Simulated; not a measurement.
**W2Se4 sheet: levels of theory**

Aim: for W2Se4 sheet, compare levels of theory.

Method: DFT LDA, spin-orbit coupling, plane waves, PAW, and further levels as typed in the inputs.

### Step 1. The starting structure

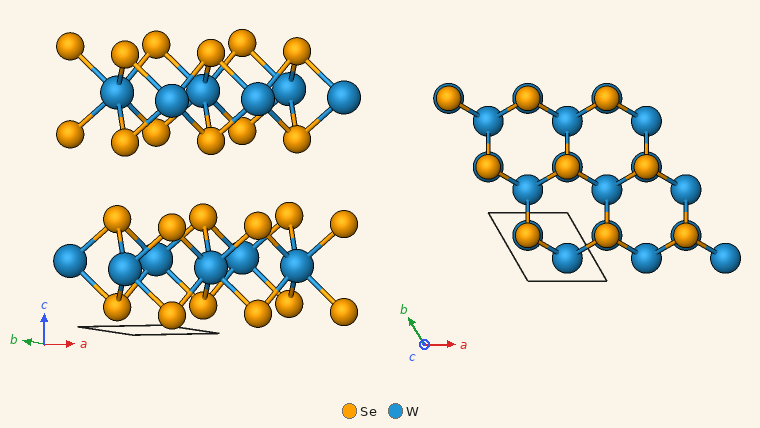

The starting structure, seen from the side (left, normal up) and from above (right) (selenium orange, tungsten blue). 3×3×1 cells are drawn.

Structure file:

```cif
data_structure
_symmetry_space_group_name_H-M 'P 1'
_symmetry_Int_Tables_number 1
_cell_length_a 3.2820
_cell_length_b 3.2820
_cell_length_c 27.8210
_cell_angle_alpha 90.000
_cell_angle_beta 90.000
_cell_angle_gamma 120.000
_cell_volume 259.53
loop_
_atom_site_label
_atom_site_type_symbol
_atom_site_fract_x
_atom_site_fract_y
_atom_site_fract_z
_atom_site_occupancy
Se1 Se 0.66667 0.33333 0.32350 1
W1 W 0.33333 0.66667 0.38354 1
Se2 Se 0.66667 0.33333 0.44359 1
Se3 Se 0.33333 0.66667 0.55641 1
W2 W 0.66667 0.33333 0.61646 1
Se4 Se 0.33333 0.66667 0.67650 1
```

### Step 2. Single point: W2Se4 sheet

input.yaml

```yaml
crystal:
  lattice:
    - [3.282, 0.0, 0.0]
    - [-1.641, 2.8422953752, 0.0]
    - [0.0, 0.0, 27.821]
  atoms:
    - { symbol: Se, position: [0.6666666667, 0.3333333333, 0.3234966392] }
    - { symbol: W, position: [0.3333333333, 0.6666666667, 0.3835412099] }
    - { symbol: Se, position: [0.6666666667, 0.3333333333, 0.4435857805] }
    - { symbol: Se, position: [0.3333333333, 0.6666666667, 0.5564142195] }
    - { symbol: W, position: [0.6666666667, 0.3333333333, 0.6164587901] }
    - { symbol: Se, position: [0.3333333333, 0.6666666667, 0.6765033608] }
  periodic: [true, true, false]
scf:
  occupations: { method: gaussian, width: 0.01 }
  n_extra_bands: 8
output:
  eigenvalues: true
  eigenstates:
    kpoints:
      - [0.0, 0.0, 0.0]
      - [0.016667, 0.016667, 0.0]
      - [0.033333, 0.033333, 0.0]
      - [0.05, 0.05, 0.0]
      - [0.066667, 0.066667, 0.0]
      - [0.1, 0.1, 0.0]
      - [0.133333, 0.133333, 0.0]
      - [0.166667, 0.166667, 0.0]
      - [0.2, 0.2, 0.0]
      - [0.233333, 0.233333, 0.0]
      - [0.25, 0.25, 0.0]
      - [0.266667, 0.266667, 0.0]
      - [0.283333, 0.283333, 0.0]
      - [0.3, 0.3, 0.0]
      - [0.316667, 0.316667, 0.0]
      - [0.333333, 0.333333, 0.0]
      - [0.35, 0.35, 0.0]
      - [0.366667, 0.366667, 0.0]
      - [0.383333, 0.383333, 0.0]
      - [0.4, 0.4, 0.0]
      - [0.025, 0.0, 0.0]
      - [0.05, 0.0, 0.0]
      - [0.075, 0.0, 0.0]
      - [0.1, 0.0, 0.0]
      - [0.5, 0.0, 0.0]
    top_band: c8
    e_range: [-2.5, 3]
  write_density: true
  write_potential: true
  elf: true
  volumetric_format: npy
kpoints:
  mp_grid: { grid: [12, 12, 1] }
hamiltonian:
  xc: lda
  pseudopotentials: { kind: paw_fr }
magnetization:
  noncollinear: true
  spin_orbit: true
```

Launch:

```console
dft run input.yaml --threads 8 --pin off --max-ram 24576MiB --backend cpu --events-out ev --progress --plain --runs-dir out
```

The log of the run:

```text
Warning: crystal.periodic: the lattice vector that does not repeat stood 0.000° off the slab's normal, 27.821 Å along it as the deck builds it. The run solves the slab on a vector along the normal, 43.442 Å long, with every atom where it was (on the deck's vector they left 18.00 Å outside them, and the widest stretch free of ions among them is 3.14 Å). A fractional position that the run reports is one of the run's cell, which starts as this one, and not of the deck's: it goes into a deck with that cell's vectors. The slab on that cell runs as it stands in a deck that lists each atom with its symbol and moment, types crystal.periodic and leaves out crystal.checkpoint, crystal.saddle_side, crystal.structure_sha256, crystal.space_group, crystal.setting, crystal.reduce_to_primitive, crystal.supercell, crystal.defects and each atom's wyckoff. Where those keys changed the vectors of the plane, lay the indices of each lattice_plane and lattice_line anew on these rows. Along the normal they count this vector already. An outside_sphere can name other atoms there (type this run's as sites). In the order of the run's atom list the slab is: crystal.lattice: [[3.282, 0.0, 0.0], [-1.641, 2.8422953752, 0.0], [0.0, -0.0, 43.4420000032672]]; position: [0.6666666666999999, 0.3333333332999999, 0.20717278206588846]; position: [0.33333333330000003, 0.6666666667, 0.24562635237386382]; position: [0.6666666666999999, 0.3333333332999999, 0.2840799226177974]; position: [0.33333333330000003, 0.6666666667, 0.35633718520199986]; position: [0.6666666666999999, 0.3333333332999999, 0.39479075544593345]; position: [0.33333333330000003, 0.6666666667, 0.43324432575390875];
Warning: RAYON_NUM_THREADS=8 ignored (pool sized by the plan → 8); use --threads N
crystal.periodic: the lattice vector that does not repeat stood 0.000° off the slab's normal, 27.821 Å along it as the deck builds it. The run solves the slab on a vector along the normal, 43.442 Å long, with every atom where it was (on the deck's vector they left 18.00 Å outside them, and the widest stretch free of ions among them is 3.14 Å). A fractional position that the run reports is one of the run's cell, which starts as this one, and not of the deck's: it goes into a deck with that cell's vectors. The slab on that cell runs as it stands in a deck that lists each atom with its symbol and moment, types crystal.periodic and leaves out crystal.checkpoint, crystal.saddle_side, crystal.structure_sha256, crystal.space_group, crystal.setting, crystal.reduce_to_primitive, crystal.supercell, crystal.defects and each atom's wyckoff. Where those keys changed the vectors of the plane, lay the indices of each lattice_plane and lattice_line anew on these rows. Along the normal they count this vector already. An outside_sphere can name other atoms there (type this run's as sites). In the order of the run's atom list the slab is: crystal.lattice: [[3.282, 0.0, 0.0], [-1.641, 2.8422953752, 0.0], [0.0, -0.0, 43.4420000032672]]; position: [0.6666666666999999, 0.3333333332999999, 0.20717278206588846]; position: [0.33333333330000003, 0.6666666667, 0.24562635237386382]; position: [0.6666666666999999, 0.3333333332999999, 0.2840799226177974]; position: [0.33333333330000003, 0.6666666667, 0.35633718520199986]; position: [0.6666666666999999, 0.3333333332999999, 0.39479075544593345]; position: [0.33333333330000003, 0.6666666667, 0.43324432575390875];
scf.n_extra_bands = 8 over 92 filled bands (N_el = 92.0): the run solves 100 bands
Engine: dft, x86_64-unknown-linux-gnu
Pseudopotentials: kind: paw_fr
Pseudopotential: Se, paw_fr, valence charge 16, recommended cutoff 420 eV (normal), Se.paw#standard-fr
Pseudopotential: W, paw_fr, valence charge 14, recommended cutoff 420 eV (normal), W.paw#standard-fr
Functional definition: SPW92
  exchange = slater_x
  correlation = pw_c
non-collinear run that drives no moment, with spin-orbit: no starting moment large enough to seed its density (crystal.atoms[].spin), no starting occupations that ask for one, no magnetisation constraint and no magnetic field, so the semilocal B_xc is pinned to zero
Crystal: 6 atoms, lattice volume = 405.245 Å³
Basis set: ecut = 420 eV, 8077 PW (Γ)
Bands: 100, of which v1, the nominal top of the filled ones, is band 92 counted from 1 (91 counted from 0)
Symmetry: 12 space group operations + 12 with time reversal
Magnetic group: BNS 164.86 (UNI 1316), of the structure as read, at distance tolerance 7.4e-5 Å
k-points: 19 of 144
Projection manifold: j_resolved (fully-relativistic pseudo-atomic orbitals)
Non-local potential: Se, projectors of the file, l = 0: 2, l = 1: 4, l = 2: 6, l = 3: 2
Non-local potential: W, projectors of the file, l = 0: 3, l = 1: 4, l = 2: 4, l = 3: 2
PAW form: soft (Blöchl's): semilocal exchange-correlation on the pseudo side does not see the compensation charge
PAW frozen core: Se, regenerated for the run's functional, and the local potential with it (the file was generated under x = pbe(κ = 0.804, μ = 0.2195149727645171), c = pbe(β = 0.06672455060314922))
PAW frozen core: W, regenerated for the run's functional, and the local potential with it (the file was generated under x = pbe(κ = 0.804, μ = 0.2195149727645171), c = pbe(β = 0.06672455060314922))
PAW one-centre angular grid: Se, 590 points (default); XC on 64 Gauss nodes
PAW one-centre angular grid: W, 590 points (default); XC on 64 Gauss nodes
Initial density: superposition of atomic densities (neutral atoms: chi_scale 0, normalization atom)
Initial wavefunctions: pseudopotential atomic-orbital guess
Functional: x = slater, c = lda
iter 1 solved again at ethr=2.50e-3 eV; its pass at ethr=3.10e-3 eV (dr2=2.30e0 eV) is discarded
SCF iter   1: F=—  HF=-41844.762044 eV  |F-HF|=—  |Δ(HF+E_count)|=         —  Δρ=1.79e-2  dr2=2.26e0  dr2_m=0.00e0 (ungated)  ethr=2.50e-3  |M|=0.00e0 ∫|m|=0.00e0 μB  |m|>n=0.0e0 m-floor=0.0e0 τ_xc=0.0e0  β_m=0.30  ⟨swp⟩=2.0  Hψ=7366  notcnv=0
preconditioner: auto → Resta (q_TF=auto, 2.131 Å⁻¹)  ε∞=3.0  [insulator: Δε(μ)=1.233 eV  Ē_g=7.821 eV  σ=0.010 eV  W_gap=1.00  n_scr=28 (ndim 8)  ℏωp=11.1 eV  f_vac=0.690  D(μ)=0.00/eV (n_scr^D=0)  ε∞_Penn≈3.0  vacuum switching on, ρ_ref=4.4e-3 e/Å³]
spin=Noncollinear: Resta preconditioning applied to the charge; magnetization (m_x, m_y, m_z) channels mix plain (no charge-response kernel on spin).
SCF iter   2: F=—  HF=-41844.371138 eV  |F-HF|=—  |Δ(HF+E_count)|=   3.91e-1  Δρ=1.24e-2  dr2=7.30e-1  dr2_m=0.00e0 (ungated)  ethr=2.45e-3  |M|=0.00e0 ∫|m|=0.00e0 μB  |m|>n=0.0e0 m-floor=0.0e0 τ_xc=0.0e0  β_m=0.51  ⟨swp⟩=2.9  Hψ=1349  notcnv=0
SCF iter   3: F=—  HF=-41844.130279 eV  |F-HF|=—  |Δ(HF+E_count)|=   2.41e-1  Δρ=4.41e-3  dr2=3.07e-1  dr2_m=0.00e0 (ungated)  ethr=7.94e-4  |M|=0.00e0 ∫|m|=0.00e0 μB  |m|>n=0.0e0 m-floor=0.0e0 τ_xc=0.0e0  β_m=0.45  ⟨swp⟩=3.7  Hψ=1829  notcnv=0
SCF iter   4: F=—  HF=-41844.085936 eV  |F-HF|=—  |Δ(HF+E_count)|=   4.43e-2  Δρ=1.74e-3  dr2=1.70e-2  dr2_m=0.00e0 (ungated)  ethr=3.34e-4  |M|=0.00e0 ∫|m|=0.00e0 μB  |m|>n=0.0e0 m-floor=0.0e0 τ_xc=0.0e0  β_m=0.51  ⟨swp⟩=3.6  Hψ=1652  notcnv=0  defer=34
SCF iter   5: F=—  HF=-41844.081536 eV  |F-HF|=—  |Δ(HF+E_count)|=   4.40e-3  Δρ=6.05e-4  dr2=6.22e-3  dr2_m=0.00e0 (ungated)  ethr=1.85e-5  |M|=0.00e0 ∫|m|=0.00e0 μB  |m|>n=0.0e0 m-floor=0.0e0 τ_xc=0.0e0  β_m=0.50  ⟨swp⟩=4.7  Hψ=2277  notcnv=0  defer=60
SCF iter   6: F=—  HF=-41844.081228 eV  |F-HF|=—  |Δ(HF+E_count)|=   3.09e-4  Δρ=3.84e-4  dr2=1.30e-3  dr2_m=0.00e0 (ungated)  ethr=6.76e-6  |M|=0.00e0 ∫|m|=0.00e0 μB  |m|>n=0.0e0 m-floor=0.0e0 τ_xc=0.0e0  β_m=0.55  ⟨swp⟩=3.2  Hψ=1337  notcnv=0  defer=60
SCF iter   7: F=—  HF=-41844.081289 eV  |F-HF|=—  |Δ(HF+E_count)|=   6.18e-5  Δρ=9.96e-5  dr2=6.58e-5  dr2_m=0.00e0 (ungated)  ethr=1.41e-6  |M|=0.00e0 ∫|m|=0.00e0 μB  |m|>n=0.0e0 m-floor=0.0e0 τ_xc=0.0e0  β_m=0.66  ⟨swp⟩=3.2  Hψ=1583  notcnv=0  defer=64
SCF iter   8: F=—  HF=-41844.081152 eV  |F-HF|=—  |Δ(HF+E_count)|=   1.37e-4  Δρ=4.09e-5  dr2=2.33e-5  dr2_m=0.00e0 (ungated)  ethr=7.16e-8  |M|=0.00e0 ∫|m|=0.00e0 μB  |m|>n=0.0e0 m-floor=0.0e0 τ_xc=0.0e0  β_m=0.72  ⟨swp⟩=3.1  Hψ=2024  notcnv=0  defer=64
SCF iter   9: F=—  HF=-41844.081150 eV  |F-HF|=—  |Δ(HF+E_count)|=   1.45e-6  Δρ=9.50e-6  dr2=1.45e-6  dr2_m=0.00e0 (ungated)  ethr=2.53e-8  |M|=0.00e0 ∫|m|=0.00e0 μB  |m|>n=0.0e0 m-floor=0.0e0 τ_xc=0.0e0  β_m=0.70  ⟨swp⟩=4.0  Hψ=2339  notcnv=0  defer=64
SCF iter  10: F=—  HF=-41844.081151 eV  |F-HF|=—  |Δ(HF+E_count)|=   6.17e-7  Δρ=4.39e-6  dr2=1.02e-7  dr2_m=0.00e0 (ungated)  ethr=1.58e-9  |M|=0.00e0 ∫|m|=0.00e0 μB  |m|>n=0.0e0 m-floor=0.0e0 τ_xc=0.0e0  β_m=0.85  ⟨swp⟩=3.5  Hψ=1819  notcnv=0  defer=64
SCF iter  11: F=-41844.081151 eV  HF=-41844.081151 eV  |F-HF|=3.82e-9  |Δ(HF+E_count)|=   1.88e-7  Δρ=1.66e-6  dr2=1.29e-8  dr2_m=0.00e0 (ungated)  ethr=1.09e-10  |M|=0.00e0 ∫|m|=0.00e0 μB  |m|>n=0.0e0 m-floor=0.0e0 τ_xc=0.0e0  ⟨swp⟩=12.5  Hψ=4163  notcnv=0
SCF 1 converged in 11 iterations: F = -41844.081151 eV  dr2 = 1.29e-8
NSCF: frozen V_eff on 25 k-points
WARN: The output density's exchange-correlation potential varies sharply where the density is thin. Do not read a vacuum level from v_tot or v_xc, or from such a field of the output density. On a cell that repeats whose density bears no net charge and no dipole along the vacuum's axis use v_es (v_loc + v_h of the components); under efield.dipole_correction with no amplitude use v_es + v_field, which holds any external_charges[].barrier, or the levels of the report's work_function block, which leave it out; under a non-zero efield.amplitude the vacuum is tilted and has no level; on a cell that repeats and bears such a dipole with no correction it is tilted too, and efield.dipole_correction with no amplitude gives each side of its ramp a level where efield: is served; in a cell that repeats whose density bears a net charge (total_charge, or a fill off its count) it is curved and has none; of a slab under crystal.periodic whose density bears no net charge use v_es, which has a level on each side, short of where the two are joined; of another it falls or rises all the way out and has none; of a slab beside external_charges read slab_vacuum_level instead, which it has where they leave it neutral. The grid or the basis barely resolves most such structure, and the values can differ between equally converged runs; as a rule a tighter scf.convergence.dr2_threshold does not remove it. Where the density itself ripples (under the LDA too) a higher basis.ecutwfc lessens it. The files hold the spikes' plane waves up to the density's cutoff. Files: v_tot_of_output_density and the like, and their columns of v_z.tsv (output.write_potential); v_xc_of_output_density and the like, and their columns of v_comp_z.tsv (output.write_potential_components). Measured: with its Gaussian average of σ = 0.25 Å subtracted twice, the exchange-correlation potential is over 0.1 eV at 27 of the grid points where the equally averaged density (valence and model cores) is under 1e-3 e/Å³, and 0.137 eV at the most among them, at an averaged density of 1.0e-5 e/Å³. The input density's (outcome.potential() and, of a run that writes arrays, v_tot and v_xc) is over 0.1 eV, so measured, at 28 points of its own thin density, 0.150 eV at the most. See output.write_potential in the manual, Limitations
SCF converged after 11 iterations
Magnetization: |M| = 0.0000 μB,  M = (+0.0000, +0.0000, +0.0000) μB
Absolute magnetization: 0.0000 μB (∫|m|)
  site 0: m = (+0.0000, +0.0000, +0.0000) μB, |m| = 0.0000 μB  (R = 1.04 Å)
  site 1: m = (+0.0000, +0.0000, +0.0000) μB, |m| = 0.0000 μB  (R = 1.04 Å)
  site 2: m = (+0.0000, +0.0000, +0.0000) μB, |m| = 0.0000 μB  (R = 1.04 Å)
  site 3: m = (+0.0000, +0.0000, +0.0000) μB, |m| = 0.0000 μB  (R = 1.04 Å)
  site 4: m = (+0.0000, +0.0000, +0.0000) μB, |m| = 0.0000 μB  (R = 1.04 Å)
  site 5: m = (+0.0000, +0.0000, +0.0000) μB, |m| = 0.0000 μB  (R = 1.04 Å)
Free energy (F): -41844.081151 eV
Harris-Foulkes:  -41844.081151 eV  (|F-HF|=3.82e-9)
Internal energy: -41844.081151 eV  (E = F + TS)
E sigma→0 (E₀):  -41844.081151 eV
Fermi energy:    -4.527330 eV
--- Per-component energies (eV) ---
  E_band       = -3348.482669
  E_kinetic    = 1382.874945
  E_local      = -566490.387675  (includes V_loc(G=0)·N_el)
  E_nonlocal   = -2350.218911
  E_hartree    = 282195.576856
  E_xc         = -946.396258
  E_vxc        = -874.968009  (∫ρ·V_xc dr)
  E_paw        = -23969.319184  (= ΣΔE_a)
  E_vpaw       = 593.103109  (= ΣTr[D̂ρ^β])
  E_aug_tail   = -0.002557  (compensation charges beyond the density's cutoff)
  E_ewald      = 268324.310071
  E_core_change = 9.481563  (= ΣΔE_core)
  E_smearing   = -0.000000  (= −TS)
  E_closure    = 0.000000  (closes the sum)
  Σ components = -41844.081151   (vs F -41844.081151, Δ=0.00e0)
--- Band table (eV; the first three rows and the last of 19) ---
  k-point 0: bands = ["-79.0935", "-79.0935", "-79.0935", "-79.0935", "-53.5359", "-53.5359", "-53.5359", "-53.5359", "-53.5210", "-53.5210", "-53.5210", "-53.5210", "-53.5117", "-53.5117", "-53.5115", "-53.5115", "-53.4929", "-53.4929", "-53.4929", "-53.4929", "-52.6457", "-52.6457", "-52.6457", "-52.6457", "-52.6314", "-52.6314", "-52.6314", "-52.6314", "-52.6248", "-52.6248", "-52.6246", "-52.6246", "-52.6129", "-52.6129", "-52.6126", "-52.6126", "-52.6072", "-52.6072", "-52.6072", "-52.6072", "-52.5938", "-52.5938", "-52.5938", "-52.5938", "-50.5718", "-50.5718", "-50.5718", "-50.5718", "-40.7669", "-40.7669", "-40.7669", "-40.7669", "-40.6343", "-40.6343", "-40.6343", "-40.6343", "-20.2969", "-20.2969", "-20.1663", "-20.1663", "-19.0554", "-19.0554", "-18.8472", "-18.8472", "-11.9258", "-11.9258", "-11.3553", "-11.3553", "-8.2132", "-8.2132", "-7.8430", "-7.8430", "-7.8360", "-7.8360", "-7.6418", "-7.6418", "-7.5755", "-7.5755", "-6.9819", "-6.9819", "-6.8128", "-6.8128", "-6.7285", "-6.7285", "-6.3889", "-6.3889", "-6.3610", "-6.3610", "-5.8168", "-5.8168", "-5.1595", "-5.1595", "-2.5458", "-2.5458", "-2.5142", "-2.5142", "-2.2963", "-2.2963", "-2.2478", "-2.2478"]
[... 3 lines left out ...]
```

It took 58 s on 8 threads of AMD EPYC 9R14 (Zen 4), shared host; peak memory 4.7 GiB.

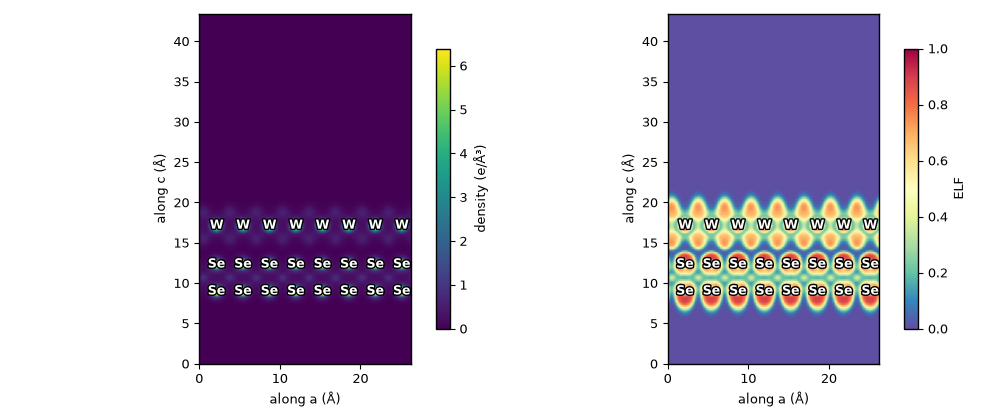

Density (left) and ELF (right) in a lattice plane of the grid's cell (edges 3.28 and 43.44 Å, at 0.333 of the third edge), which holds Se and W. Only atoms in the plane are labelled; the density scale stops at 6.39 e/Å³. Both are smooth fields of the valence electrons: close to the nuclei they are not physical.

Outside the cores ELF peaks at 0.89 beside Se, off the lines to its neighbours, 0.9 Å from Se; 0.80 on the Se–W line, 0.9 Å from Se; 0.49 between the atoms, 1.9 Å from W.

(Part 1 of 2 ends here.)
